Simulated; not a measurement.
# Y3Sc: one candidate structure, part 2 of 4

Where does Y3Sc go from the start given, A15 type (Pm-3n, No. 223)?

DFT PBE, scalar-relativistic, plane waves, PAW. Earlier steps stand in the parts before.

### 3 Coarse relaxation

Input file input.yaml:

```yaml
crystal:
  lattice:
    - [5.907232974, 0.0, 0.0]
    - [0.0, 5.907232974, 0.0]
    - [0.0, 0.0, 5.907232974]
  atoms:
    - { symbol: "Y", position: [0.0, 0.5, 0.25] }
    - { symbol: "Y", position: [0.0, 0.5, 0.75] }
    - { symbol: "Y", position: [0.25, 0.0, 0.5] }
    - { symbol: "Y", position: [0.75, 0.0, 0.5] }
    - { symbol: "Y", position: [0.5, 0.75, 0.0] }
    - { symbol: "Y", position: [0.5, 0.25, 0.0] }
    - { symbol: Sc, position: [0.0, 0.0, 0.0] }
    - { symbol: Sc, position: [0.5, 0.5, 0.5] }
basis:
  ecutwfc: 420
kpoints:
  mp_grid: { grid: [4, 4, 4] }
hamiltonian:
  xc: pbe
scf:
  occupations: { method: gaussian, width: 0.1 }
  lower_state_search: "off"
output:
  forces: true
  stress: true
  eigenvalues: true
relax:
  adjacent_minimum: "off"
  f_tol: 0.04
  max_steps: 70
  cell: { stress_tol: 0.4 }
```

Launch:

```console
$ dft run input.yaml --threads 1 --pin off --max-ram 2560MiB --backend cpu --events-out ev --progress --plain --runs-dir out
```

Log:

```text
Warning: RAYON_NUM_THREADS=1 ignored (pool sized by the plan → 1); use --threads N
Engine: dft, aarch64-unknown-linux-gnu
Pseudopotentials: kind: paw
Pseudopotential: Y, paw, valence charge 11, recommended cutoff 420 eV (normal), Y.paw
Pseudopotential: Sc, paw, valence charge 11, recommended cutoff 420 eV (normal), Sc.paw
Functional definition: PBE
  parameter kappa = 0.804
  parameter beta = 0.06672455060314922
  exchange = pbe_x(kappa = kappa, mu = beta*pi^2/3)
  correlation = pbe_c(beta = beta)
Crystal: 8 atoms, lattice volume = 206.135 Å³
Basis set: ecut = 420 eV, 3959 PW (Γ), exchange–correlation on 80×80×80 points (8 copies of the dense FFT grid, shifted against one another)
Bands: 53, of which v1, the nominal top of the filled ones, is band 44 counted from 1 (43 counted from 0)
Symmetry: 48 space group operations
Space group: Pm-3n (ITA 223), of the structure as read, at distance tolerance 5.9e-5 Å
k-points: 10 of 64
Non-local potential: Y, projectors of the file, l = 0: 3, l = 1: 2, l = 2: 2, l = 3: 1
Non-local potential: Sc, projectors of the file, l = 0: 3, l = 1: 2, l = 2: 3, l = 3: 1
PAW form: soft (Blöchl's): semilocal exchange-correlation on the pseudo side does not see the compensation charge
PAW one-centre angular grid: Y, 590 points (default); XC on 64 Gauss nodes
PAW one-centre angular grid: Sc, 590 points (default); XC on 64 Gauss nodes
Initial density: superposition of atomic densities (neutral atoms: chi_scale 0, normalization atom), corrected by the library's trained network
Initial wavefunctions: pseudopotential atomic-orbital guess
Functional: x = pbe(κ = 0.804, μ = 0.2195149727645171), c = pbe(β = 0.06672455060314922)
SCF iter   1: F=—  HF=-27360.075498 eV  |F-HF|=—  |Δ(HF+E_count)|=         —  Δρ=8.96e-3  dr2=2.91e-1  ethr=1.77e-3  ⟨swp⟩=5.1  Hψ=2013  notcnv=0
preconditioner: auto → Kerker (q_TF=auto, 2.367 Å⁻¹)  [metal: Δε(μ)=0.031 eV  Ē_g=1.802 eV  σ=0.100 eV  W_gap=0.17  n_scr=32 (ndim 8)  ℏωp=12.7 eV  f_vac=0.000  D(μ)=22.08/eV (n_scr^D=304)]
SCF iter   2: F=—  HF=-27360.048335 eV  |F-HF|=—  |Δ(HF+E_count)|=   2.72e-2  Δρ=4.09e-3  dr2=5.45e-2  ethr=3.30e-4  ⟨swp⟩=1.9  Hψ=697  notcnv=0  defer=1
SCF iter   3: F=—  HF=-27360.041786 eV  |F-HF|=—  |Δ(HF+E_count)|=   6.55e-3  Δρ=9.71e-4  dr2=2.64e-3  ethr=6.19e-5  ⟨swp⟩=2.0  Hψ=615  notcnv=0  defer=1
SCF iter   4: F=—  HF=-27360.041591 eV  |F-HF|=—  |Δ(HF+E_count)|=   1.96e-4  Δρ=1.98e-4  dr2=9.37e-5  ethr=3.00e-6  ⟨swp⟩=2.0  Hψ=618  notcnv=0  defer=1
SCF iter   5: F=—  HF=-27360.041566 eV  |F-HF|=—  |Δ(HF+E_count)|=   2.44e-5  Δρ=3.20e-5  dr2=1.83e-6  ethr=1.06e-7  ⟨swp⟩=2.0  Hψ=650  notcnv=0  defer=1
SCF iter   6: F=-27360.041567 eV  HF=-27360.041567 eV  |F-HF|=2.18e-9  |Δ(HF+E_count)|=   2.91e-7  Δρ=4.51e-6  dr2=3.76e-8  ethr=1.14e-10  ⟨swp⟩=7.1  Hψ=2160  notcnv=0
SCF 1 converged in 6 iterations: F = -27360.041567 eV  dr2 = 3.76e-8
relax step   1: F+E_penalty+E_count = -27360.04156652 eV  Δ(F+E_penalty+E_count) = +0.000e0 eV  max|allowed force component| = 1.207e-17 eV/Å  Δτ_max = 0.0000 Å  P = +10.754 GPa  Ω = 206.135 Å³  (6 SCF iters, dr2 threshold 1.00e-7 eV, accepted)
Crystal: 8 atoms, lattice volume = 238.164 Å³
Basis set: ecut = 420 eV, 4697 PW (Γ), exchange–correlation on 80×80×80 points (8 copies of the dense FFT grid, shifted against one another)
Initial density: handed on by an earlier stage of this run
Initial wavefunctions: those handed on with the density
iter 1 solved again at ethr=1.35e-4 eV; its pass at ethr=3.10e-3 eV (dr2=1.19e-1 eV) is discarded
SCF iter   1: F=—  HF=-27361.350796 eV  |F-HF|=—  |Δ(HF+E_count)|=         —  Δρ=4.81e-3  dr2=1.23e-1  ethr=1.35e-4  ⟨swp⟩=1.2  Hψ=2352  notcnv=0
preconditioner: auto → Kerker (q_TF=auto, 2.311 Å⁻¹)  [metal: Δε(μ)=0.017 eV  Ē_g=1.705 eV  σ=0.100 eV  W_gap=0.10  n_scr=56 (ndim 8)  ℏωp=11.8 eV  f_vac=0.000  D(μ)=31.87/eV (n_scr^D=460)]
SCF iter   2: F=—  HF=-27361.338729 eV  |F-HF|=—  |Δ(HF+E_count)|=   1.21e-2  Δρ=2.54e-3  dr2=2.90e-2  ethr=1.35e-4  ⟨swp⟩=1.5  Hψ=539  notcnv=0
SCF iter   3: F=—  HF=-27361.335638 eV  |F-HF|=—  |Δ(HF+E_count)|=   3.09e-3  Δρ=5.18e-4  dr2=7.67e-4  ethr=3.30e-5  ⟨swp⟩=2.0  Hψ=625  notcnv=0
SCF iter   4: F=—  HF=-27361.336645 eV  |F-HF|=—  |Δ(HF+E_count)|=   1.01e-3  Δρ=1.06e-4  dr2=3.71e-5  ethr=8.72e-7  ⟨swp⟩=2.3  Hψ=762  notcnv=0
SCF iter   5: F=—  HF=-27361.336648 eV  |F-HF|=—  |Δ(HF+E_count)|=   3.08e-6  Δρ=2.32e-5  dr2=2.41e-6  ethr=4.22e-8  ⟨swp⟩=2.4  Hψ=855  notcnv=0
SCF iter   6: F=-27361.336648 eV  HF=-27361.336648 eV  |F-HF|=2.64e-8  |Δ(HF+E_count)|=  6.73e-10  Δρ=5.13e-6  dr2=8.80e-8  ethr=9.09e-10  ⟨swp⟩=6.1  Hψ=1855  notcnv=0
the search or the solves at the SCF's close seem to have found levels that the self-consistency loop had missed (the run counts 1). By its estimate they hold under 1e-12 electrons; where the run keeps them, the occupations were computed again with them
SCF 2 converged in 6 iterations: F = -27361.336648 eV  dr2 = 8.80e-8
relax step   2: F+E_penalty+E_count = -27361.33664769 eV  Δ(F+E_penalty+E_count) = -1.295e0 eV  max|allowed force component| = 1.061e-17 eV/Å  Δτ_max = 0.0000 Å  P = +2.909 GPa  Ω = 238.164 Å³  energy of the carried Pulay correction = -1.717e-3 eV  (6 SCF iters, dr2 threshold 8.00e-7 eV, accepted)
Crystal: 8 atoms, lattice volume = 252.697 Å³
Basis set: ecut = 420 eV, 4945 PW (Γ), exchange–correlation on 80×80×80 points (8 copies of the dense FFT grid, shifted against one another)
iter 1 solved again at ethr=2.59e-5 eV; its pass at ethr=3.10e-3 eV (dr2=2.28e-2 eV) is discarded
SCF iter   1: F=—  HF=-27361.485872 eV  |F-HF|=—  |Δ(HF+E_count)|=         —  Δρ=1.87e-3  dr2=2.36e-2  ethr=2.59e-5  ⟨swp⟩=1.4  Hψ=2319  notcnv=0
preconditioner: auto → Kerker (q_TF=auto, 2.288 Å⁻¹)  [metal: Δε(μ)=0.010 eV  Ē_g=1.662 eV  σ=0.100 eV  W_gap=0.06  n_scr=56 (ndim 8)  ℏωp=11.4 eV  f_vac=0.000  D(μ)=33.14/eV (n_scr^D=484)]
SCF iter   2: F=—  HF=-27361.483489 eV  |F-HF|=—  |Δ(HF+E_count)|=   2.38e-3  Δρ=9.94e-4  dr2=5.37e-3  ethr=2.59e-5  ⟨swp⟩=1.6  Hψ=542  notcnv=0
SCF iter   3: F=—  HF=-27361.482869 eV  |F-HF|=—  |Δ(HF+E_count)|=   6.20e-4  Δρ=2.39e-4  dr2=1.89e-4  ethr=6.11e-6  ⟨swp⟩=2.0  Hψ=631  notcnv=0
SCF iter   4: F=—  HF=-27361.484138 eV  |F-HF|=—  |Δ(HF+E_count)|=   1.27e-3  Δρ=5.20e-5  dr2=1.29e-5  ethr=2.15e-7  ⟨swp⟩=2.0  Hψ=641  notcnv=0
iter 5 did not close the SCF: its close was put off for the readings that it lacked (scf_convergence_deferred on its scf_iter line)
SCF iter   5: F=-27361.484138 eV  HF=-27361.484138 eV  |F-HF|=3.98e-7  |Δ(HF+E_count)|=   4.18e-7  Δρ=1.22e-5  dr2=7.53e-7  ethr=1.47e-8  ⟨swp⟩=2.1  Hψ=657  notcnv=0
SCF iter   6: F=-27361.484138 eV  HF=-27361.484138 eV  |F-HF|=2.89e-8  |Δ(HF+E_count)|=   3.46e-8  Δρ=3.08e-6  dr2=4.89e-8  ethr=8.56e-10  ⟨swp⟩=3.2  Hψ=1737  notcnv=0
SCF 3 converged in 6 iterations: F = -27361.484138 eV  dr2 = 4.89e-8
relax step   3: F+E_penalty+E_count = -27361.48413841 eV  Δ(F+E_penalty+E_count) = -1.475e-1 eV  max|allowed force component| = 1.471e-17 eV/Å  Δτ_max = 0.0000 Å  P = +0.439 GPa  Ω = 252.697 Å³  energy of the carried Pulay correction = -2.375e-3 eV  (6 SCF iters, dr2 threshold 8.00e-7 eV, accepted)
Crystal: 8 atoms, lattice volume = 255.469 Å³
iter 1 solved again at ethr=7.17e-7 eV; its pass at ethr=3.10e-3 eV (dr2=6.31e-4 eV) is discarded
SCF iter   1: F=—  HF=-27361.486776 eV  |F-HF|=—  |Δ(HF+E_count)|=         —  Δρ=3.30e-4  dr2=7.77e-4  ethr=7.17e-7  ⟨swp⟩=2.2  Hψ=2286  notcnv=0
preconditioner: auto → Kerker (q_TF=auto, 2.284 Å⁻¹)  [metal: Δε(μ)=0.019 eV  Ē_g=1.666 eV  σ=0.100 eV  W_gap=0.11  n_scr=56 (ndim 8)  ℏωp=11.4 eV  f_vac=0.000  D(μ)=33.07/eV (n_scr^D=460)]
SCF iter   2: F=—  HF=-27361.486699 eV  |F-HF|=—  |Δ(HF+E_count)|=   7.72e-5  Δρ=1.69e-4  dr2=1.57e-4  ethr=7.17e-7  ⟨swp⟩=1.9  Hψ=575  notcnv=0
SCF iter   3: F=—  HF=-27361.487979 eV  |F-HF|=—  |Δ(HF+E_count)|=   1.28e-3  Δρ=4.23e-5  dr2=5.56e-6  ethr=1.79e-7  ⟨swp⟩=2.0  Hψ=634  notcnv=0
iter 4 did not close the SCF: its close was put off for the readings that it lacked (scf_convergence_deferred on its scf_iter line)
SCF iter   4: F=-27361.487978 eV  HF=-27361.487978 eV  |F-HF|=9.72e-9  |Δ(HF+E_count)|=   1.64e-7  Δρ=7.30e-6  dr2=1.52e-7  ethr=6.32e-9  ⟨swp⟩=2.0  Hψ=640  notcnv=0
iter 5 did not close the SCF: its close was put off for the readings that it lacked (scf_convergence_deferred on its scf_iter line)
SCF iter   5: F=-27361.487978 eV  HF=-27361.487978 eV  |F-HF|=6.88e-10  |Δ(HF+E_count)|=   3.08e-8  Δρ=1.57e-6  dr2=6.49e-9  ethr=1.73e-10  ⟨swp⟩=2.5  Hψ=803  notcnv=0
SCF iter   6: F=-27361.487978 eV  HF=-27361.487978 eV  |F-HF|=4.73e-10  |Δ(HF+E_count)|=   1.55e-9  Δρ=4.27e-7  dr2=7.92e-10  ethr=7.37e-12  ⟨swp⟩=1.0  Hψ=1519  notcnv=0
SCF 4 converged in 6 iterations: F = -27361.487978 eV  dr2 = 7.92e-10
relax step   4: F+E_penalty+E_count = -27361.48797839 eV  Δ(F+E_penalty+E_count) = -3.840e-3 eV  max|allowed force component| = 7.120e-18 eV/Å  Δτ_max = 0.0000 Å  P = +0.021 GPa  Ω = 255.469 Å³  energy of the carried Pulay correction = -2.493e-3 eV  (6 SCF iters, dr2 threshold 4.83e-7 eV, accepted)
Basis set: ecut = 420 eV, 4945 PW (Γ), exchange–correlation on 90×90×90 points (8 copies of the dense FFT grid, shifted against one another)
Initial wavefunctions: pseudopotential atomic-orbital guess (no wavefunctions were taken with the density)
iter 1 solved again at ethr=2.29e-6 eV; its pass at ethr=3.10e-3 eV (dr2=2.01e-3 eV) is discarded
SCF iter   1: F=—  HF=-27361.489791 eV  |F-HF|=—  |Δ(HF+E_count)|=         —  Δρ=1.08e-4  dr2=3.30e-6  ethr=2.29e-6  ⟨swp⟩=3.1  Hψ=3231  notcnv=0
eigensolver tolerance schedule: the retry pair's looser diagonalisation over-reported the residual by 608.98 of it (diagonalisation noise at 0.82 of the residual, at the tolerance the schedule requests for it); recorded, not acted on — ethr = c·dr2/N_el stays at c = 1.0e-1
preconditioner: auto → Kerker (q_TF=auto, 2.284 Å⁻¹)  [metal: Δε(μ)=0.003 eV  Ē_g=1.663 eV  σ=0.100 eV  W_gap=0.02  n_scr=56 (ndim 8)  ℏωp=11.4 eV  f_vac=0.000  D(μ)=33.04/eV (n_scr^D=460)]
SCF iter   2: F=—  HF=-27361.489677 eV  |F-HF|=—  |Δ(HF+E_count)|=   1.14e-4  Δρ=5.76e-5  dr2=9.49e-7  ethr=3.75e-9  ⟨swp⟩=2.4  Hψ=982  notcnv=0
iter 3 did not close the SCF: its close was put off for the readings that it lacked (scf_convergence_deferred on its scf_iter line)
SCF iter   3: F=-27361.489682 eV  HF=-27361.489682 eV  |F-HF|=5.06e-10  |Δ(HF+E_count)|=   5.04e-6  Δρ=1.32e-6  dr2=1.82e-9  ethr=1.08e-9  ⟨swp⟩=2.2  Hψ=735  notcnv=0
iter 4 did not close the SCF: its close was put off for the readings that it lacked (scf_convergence_deferred on its scf_iter line)
SCF iter   4: F=-27361.489682 eV  HF=-27361.489682 eV  |F-HF|=1.38e-10  |Δ(HF+E_count)|=   1.36e-9  Δρ=4.04e-7  dr2=4.36e-10  ethr=2.06e-12  ⟨swp⟩=2.2  Hψ=1010  notcnv=0
iter 5 did not close the SCF: its close was put off for the readings that it lacked (scf_convergence_deferred on its scf_iter line)
SCF iter   5: F=-27361.489682 eV  HF=-27361.489682 eV  |F-HF|=1.46e-11  |Δ(HF+E_count)|=  1.16e-10  Δρ=9.22e-8  dr2=1.83e-11  ethr=1.00e-12  ⟨swp⟩=1.9  Hψ=587  notcnv=0
SCF iter   6: F=-27361.489682 eV  HF=-27361.489682 eV  |F-HF|=3.64e-12  |Δ(HF+E_count)|=  1.09e-11  Δρ=2.72e-8  dr2=2.11e-12  ethr=1.00e-12  ⟨swp⟩=1.1  Hψ=1111  notcnv=0
SCF 5 converged in 6 iterations: F = -27361.489682 eV  dr2 = 2.11e-12
relax step   5: F+E_penalty+E_count = -27361.48968240 eV  Δ(F+E_penalty+E_count) = -1.704e-3 eV  max|allowed force component| = 9.830e-18 eV/Å  Δτ_max = 0.0000 Å  P = +0.022 GPa  Ω = 255.469 Å³  stress off target by 2.18e-2 GPa  SCF on the basis re-selected at this cell (its energy is not comparable with the rows above)  (6 SCF iters)
basis re-selected at this cell: Δ(F+E_penalty+E_count) = -1.704e-3 eV, ΔP = +0.001 GPa vs the last step (what re-selecting the basis moved, of the pressure what is left beyond the Pulay correction that the steps carried, after the strain that the cell walked since its last selection, with what the two solves' SCF thresholds leave and, on support functions, any second-order correction that the steps lacked; it is no measure of the basis error at this ecutwfc). The dense FFT grid was sized anew with the basis: this SCF ran on 45×45×45 points, the steps before it on 40×40×40, so part of this shift can come from that change (see relax.cell in the input reference). This SCF's stress stands 2.18e-2 GPa from its target on what of the cell is left free (relax.cell.stress_tol is 4.00e-1 GPa) and its largest allowed force component is 9.83e-18 eV/Å (relax.f_tol is 4.00e-2 eV/Å): within both
SCF converged after 6 iterations
Free energy (F): -27361.489682 eV
Harris-Foulkes:  -27361.489682 eV  (|F-HF|=3.64e-12)
Internal energy: -27361.324509 eV  (E = F + TS)
E sigma→0 (E₀):  -27361.407096 eV
Entropy (-TS):   -0.165173 eV (-20.647 meV/atom)
Fermi energy:    8.992293 eV
--- Per-component energies (eV) ---
  E_band       = -1109.110542
  E_kinetic    = 2345.544330
  E_local      = -5549.307815  (includes V_loc(G=0)·N_el)
  E_nonlocal   = 466.937009
  E_hartree    = 1812.481200
  E_xc         = -1243.604976
  E_vxc        = -1445.890806  (∫ρ·V_xc dr)
  E_paw        = -18862.937497  (= ΣΔE_a)
  E_vpaw       = -551.355750  (= ΣTr[D̂ρ^β])
  E_aug_tail   = 0.000040  (compensation charges beyond the density's cutoff)
  E_ewald      = -6330.436800
  E_smearing   = -0.165173  (= −TS)
  E_closure    = -0.000000  (closes the sum)
  Σ components = -27361.489682   (vs F -27361.489682, Δ=0.00e0)
--- Forces (eV/Å), atoms counted from 1 ---
  atom   1  Y     -0.00000000    -0.00000000    -0.00000000
  atom   2  Y      0.00000000     0.00000000     0.00000000
  atom   3  Y     -0.00000000     0.00000000    -0.00000000
  atom   4  Y     -0.00000000    -0.00000000     0.00000000
  atom   5  Y     -0.00000000    -0.00000000    -0.00000000
  atom   6  Y      0.00000000     0.00000000     0.00000000
  atom   7  Sc     0.00000000     0.00000000     0.00000000
  atom   8  Sc     0.00000000    -0.00000000    -0.00000000
  max |Σ_I F_I| component: 4.63e-18 eV/Å
--- Stress (GPa, compression-positive) ---
        0.021803       0.000000      -0.000000
        0.000000       0.021803       0.000000
       -0.000000       0.000000       0.021803
  P = ⅓ Tr σ = 0.0218 GPa (0.218 kbar)
--- Band table (eV; the first three rows and the last of 10) ---
  k-point 0: bands = ["-40.9015", "-40.9014", "-33.7329", "-33.7103", "-33.7103", "-33.6268", "-33.6268", "-33.6268", "-19.5154", "-19.5154", "-19.5154", "-19.5146", "-19.5146", "-19.5146", "-14.1968", "-14.1968", "-14.1255", "-13.7834", "-13.7834", "-13.7834", "-13.6190", "-13.6190", "-13.6190", "-13.6136", "-13.6136", "-13.6136", "-13.5692", "-13.5692", "-13.5692", "-13.3139", "-13.3139", "-13.3139", "4.2324", "7.1435", "7.2218", "7.2218", "8.0496", "8.0496", "8.0496", "8.5138", "8.5138", "8.5138", "8.7144", "8.7144", "8.7144", "8.7555", "8.7555", "8.7555", "8.9090", "9.3902", "9.3902", "9.4711", "10.2507"]
  k-point 1: bands = ["-40.9015", "-40.9015", "-33.7274", "-33.7128", "-33.7004", "-33.6401", "-33.6268", "-33.6268", "-19.5154", "-19.5154", "-19.5149", "-19.5148", "-19.5148", "-19.5144", "-14.1917", "-14.1677", "-14.0456", "-13.7802", "-13.7802", "-13.7569", "-13.6407", "-13.6407", "-13.6383", "-13.6117", "-13.5873", "-13.5873", "-13.5765", "-13.5763", "-13.5763", "-13.4471", "-13.3143", "-13.3143", "4.5408", "6.4775", "7.1056", "7.3971", "7.9180", "7.9180", "8.3529", "8.4530", "8.4530", "8.5163", "8.7433", "8.8104", "8.8433", "8.8433", "9.0423", "9.0423", "9.1404", "9.2442", "9.3755", "9.5030", "10.2007"]
  k-point 2: bands = ["-40.9015", "-40.9015", "-33.7191", "-33.7191", "-33.6714", "-33.6714", "-33.6268", "-33.6268", "-19.5153", "-19.5153", "-19.5150", "-19.5150", "-19.5143", "-19.5143", "-14.1786", "-14.1786", "-13.7773", "-13.7773", "-13.7584", "-13.7584", "-13.6953", "-13.6953", "-13.6466", "-13.6466", "-13.5941", "-13.5941", "-13.5896", "-13.5896", "-13.5705", "-13.5705", "-13.3146", "-13.3146", "5.3774", "5.3774", "7.2297", "7.2297", "7.8269", "7.8269", "8.4005", "8.4005", "8.7605", "8.7605", "8.9741", "8.9741", "9.0884", "9.0884", "9.1614", "9.1614", "9.1907", "9.1907", "9.2096", "9.2096", "10.1911"]
  k-point 9: bands = ["-40.9015", "-40.9015", "-33.6727", "-33.6727", "-33.6727", "-33.6727", "-33.6727", "-33.6727", "-19.5145", "-19.5145", "-19.5145", "-19.5145", "-19.5145", "-19.5145", "-13.7772", "-13.7772", "-13.7772", "-13.7772", "-13.7772", "-13.7772", "-13.7491", "-13.7491", "-13.6272", "-13.6272", "-13.6272", "-13.6272", "-13.6272", "-13.6272", "-13.5982", "-13.5982", "-13.5982", "-13.5982", "6.9804", "6.9804", "7.1364", "7.1364", "7.1364", "7.1364", "7.1364", "7.1364", "9.0224", "9.0224", "9.0224", "9.0224", "9.3113", "9.3113", "9.3113", "9.3113", "9.3113", "9.3113", "9.8193", "9.8193", "9.8193"]
--- Relaxed structure (4 steps of the walk, 4 accepted, 1 SCFs on fresh bases) ---
  F+E_penalty+E_count = -27361.48968240 eV   max|allowed force component| = 9.830e-18 eV/Å   (the final SCF, on the basis selected at the relaxed cell)
  cell:  # Å, volume = 255.4692 Å³
    - [6.3452126205921715, -8.9876730738071e-34, 3.8518598887744726e-34]
    - [-1.3481509610710651e-33, 6.3452126205921715, -6.419766481290786e-35]
    - [6.4197664812907865e-34, -6.419766481290786e-35, 6.3452126205921715]
  atoms:
    - { symbol: Y, position: [1.483700454103849e-34, 0.5, 0.25] }
    - { symbol: Y, position: [1.0218258731355135e-34, 0.5, 0.75] }
    - { symbol: Y, position: [0.25, -8.400131682822549e-35, 0.5] }
    - { symbol: Y, position: [0.75, -1.2003220383161473e-35, 0.5] }
    - { symbol: Y, position: [0.5, 0.75, 1.0774243442073854e-34] }
    - { symbol: Y, position: [0.5, 0.25, 1.8763654851838622e-35] }
    - { symbol: Sc, position: [2.3834644011281013e-34, -3.7445590166143794e-34, -2.4367280282704464e-35] }
    - { symbol: Sc, position: [0.5, 0.5, 0.5] }
```

Wall time 30 s (1 thread of Arm Neoverse V2, shared host); peak memory 0.51 GiB.

The steps of the relaxation:

| step | E - E(step 1) (eV/cell) | largest force component (eV/Å) | pressure (GPa) | volume (Å³) |
| --- | --- | --- | --- | --- |
| 1 | 0.0000 | 0.0000 | 10.75 | 206.14 |
| 2 | -1.2951 | 0.0000 | 2.91 | 238.16 |
| 3 | -1.4426 | 0.0000 | 0.44 | 252.70 |
| 4 | -1.4464 | 0.0000 | 0.02 | 255.47 |
| 5 | -1.4481 | 0.0000 | 0.02 | 255.47 |

Step 1 is the start. Step 5 repeats the geometry before it on a plane-wave basis chosen anew for that cell, so its energy need not be comparable with the rows above.

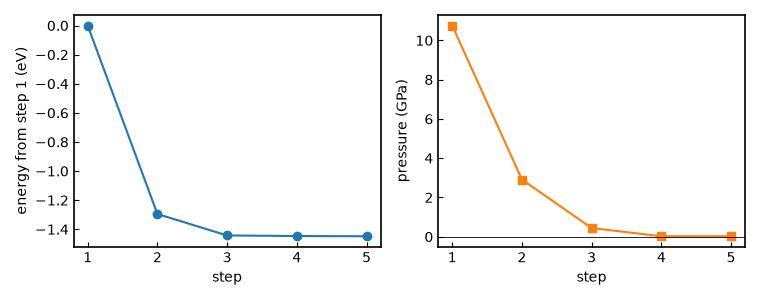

Energy and pressure along the relaxation.

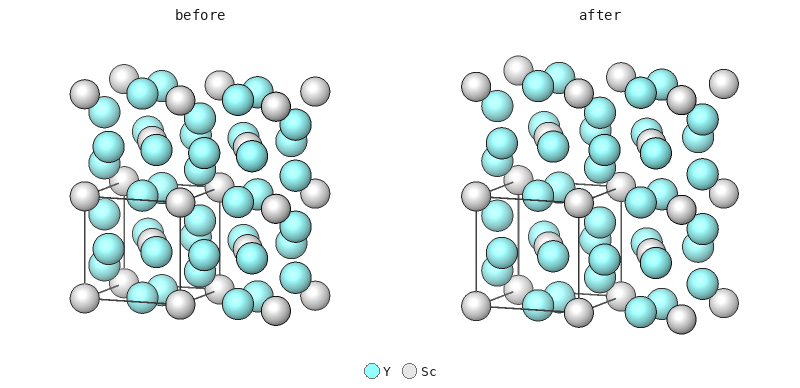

The structure before (left) and after (right) the relaxation, drawn at the same scale.

|  | before | after | change |
| --- | --- | --- | --- |
| a (Å) | 5.907 | 6.345 | +7.4 % |
| b (Å) | 5.907 | 6.345 | +7.4 % |
| c (Å) | 5.907 | 6.345 | +7.4 % |
| volume (Å³/atom) | 25.77 | 31.93 | +23.9 % |
| shortest distance (Å) | 2.954 | 3.173 | +7.4 % |
| space group (0.01 Å) | Pm-3n | Pm-3n | same |

The run keeps the 48 symmetry operations of the start, so it could not have lowered the symmetry.

(Part 2 of 4 ends here.)
